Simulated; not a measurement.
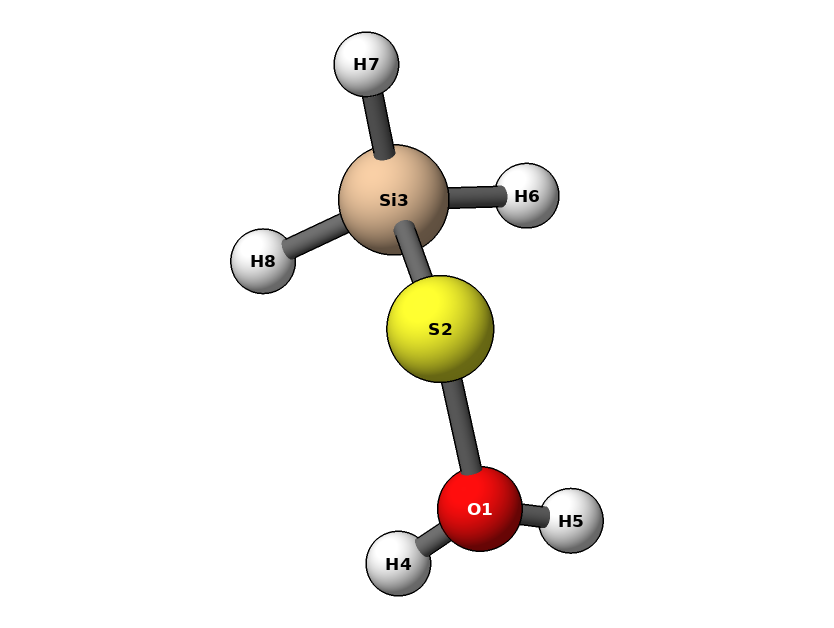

The questions are on Mulliken charges. The species has charge +1 and is a spin singlet. Computed geometry: PBE0-D4/def2-TZVP optimisation. No frequency run is at hand to confirm it as a minimum. Level of theory: RKS PBE0-D4/def2-TZVP.

Give the Mulliken charges atom by atom.

| atom | value (e) |
| --- | --- |
| O1 | −0.34 |
| S2 | 0.11 |
| Si3 | 0.15 |
| H4 | 0.43 |
| H5 | 0.43 |
| H6 | 0.07 |
| H7 | 0.09 |
| H8 | 0.07 |

Mulliken values depend strongly on the basis set and can even reverse the polarity of a bond.

Run time: the PBE0-D4/def2-TZVP relaxation behind this (8 atoms in its input) took 34 s (wall time) on 2 threads of Intel Xeon Platinum 8375C. The host was shared, and the program was a development build.
